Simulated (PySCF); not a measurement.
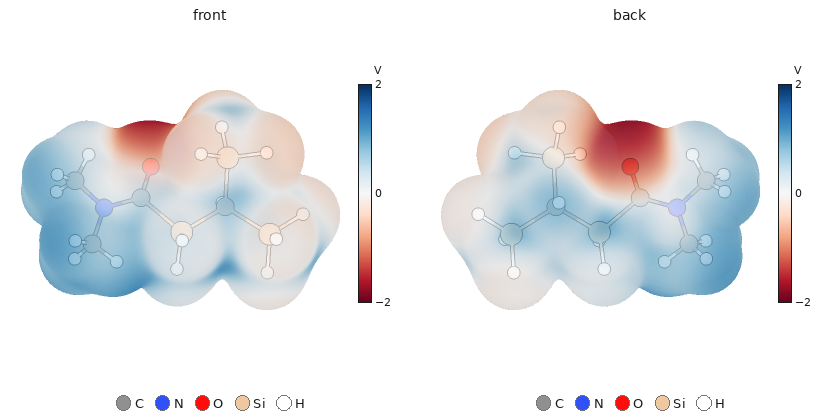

The picture shows: C4H15NOSi3 (SMILES CN(C)C(=O)[SiH2]C([SiH3])[SiH3]). The molecular electrostatic potential painted on the density surface at 0.002 e/bohr³, seen from the front and from behind; the colour scale runs from red (negative) to blue (positive).

Geometry: PBE0-D3(BJ)/def2-SVP.

The calculation used PBE0/pcSseg-1, SCF density, gas phase, non-relativistic (PySCF 2.14.0).

```xyz
24

C    -2.8561   -0.9666    0.2066
N    -2.2557    0.3385    0.2184
C    -3.1176    1.4557    0.5196
C    -0.9337    0.5520   -0.0124
O    -0.4299    1.6699    0.0234
Si    0.2883   -0.8943   -0.4196
C     1.8976   -0.0394   -0.8187
Si    2.4098    1.1560    0.5685
Si    3.2857   -1.2321   -1.2558
H    -3.6468   -1.0366   -0.5604
H    -2.1060   -1.7385   -0.0134
H    -3.3083   -1.2041    1.1849
H    -3.5785    1.3375    1.5149
H    -2.5091    2.3681    0.5065
H    -3.9243    1.5417   -0.2279
H     0.4230   -1.8029    0.7631
H    -0.2133   -1.7153   -1.5681
H     1.6924    0.5760   -1.7139
H     3.8562    0.8933    0.8818
H     1.6539    0.8818    1.8274
H     2.2938    2.5830    0.1642
H     2.8668   -2.1617   -2.3532
H     3.6510   -2.0569   -0.0633
H     4.4967   -0.4836   -1.7111
```

Describe the electrostatic potential map.

Answer. The most negative region (about −1.7 V, or −39 kcal/mol for a unit charge) lies over O5, the most positive (about +1.2 V, or +28 kcal/mol for a unit charge) over Si6, Si9 and H11. O5 is a likely acceptor of a hydrogen bond.

What dipole moment does the calculation give?

Answer. Its dipole moment is 4.12 D.

Cost: the PBE0/pcSseg-1 NMR shielding run behind this (24 atoms in its input) took 80 s (wall time) on one thread of Arm Neoverse V1, with a peak memory of 1.3 GiB. The host was shared with other jobs.
